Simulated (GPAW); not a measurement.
# Charge redistribution in LiAl₃

LiAl₃ (space group Pm3̄m, No. 221), with a = 4.029 Å. The map shows the electron density less that of free, spherical, neutral atoms set at the same places, in a plane through an Al atom and its nearest neighbour. It comes from a PBE density from GPAW (a 550 eV cutoff and 6 × 6 × 6 k-points). The cell and the atoms were relaxed with PBE first. Red marks more electrons than in the free atoms, blue fewer; grey discs hide the 0.65 Å about each nucleus in or near the plane.

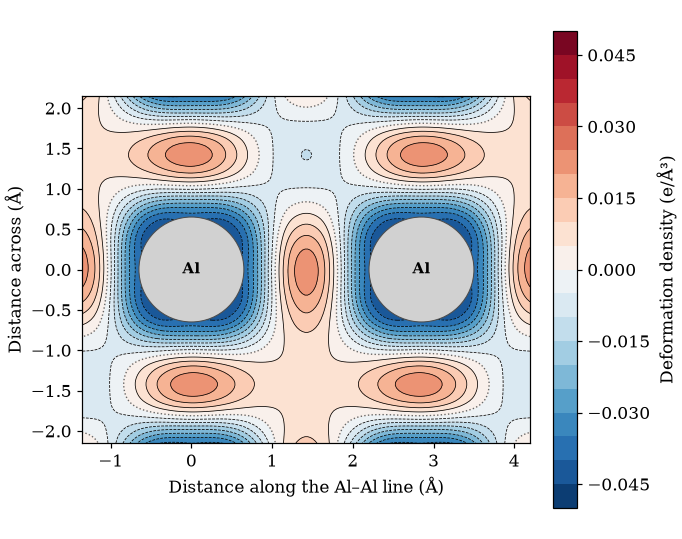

The two atoms are 2.85 Å apart, and the deformation density between them is highest about halfway, at 0.026 e/Å³. There is no strong ridge between the nuclei, as is usual for metals, whose bonding electrons are spread over the whole crystal. Whether LiAl₃ takes this structure at room conditions isn't tested here.

Values given without a source come from calculations.

Cost of the run (GPAW, SCF and density, PBE, LiAl3, 4 atoms, k-mesh 6×6×6, cutoff 550 eV): 8.3 s of wall time on 4 MPI ranks of Arm Neoverse N1, shared host.
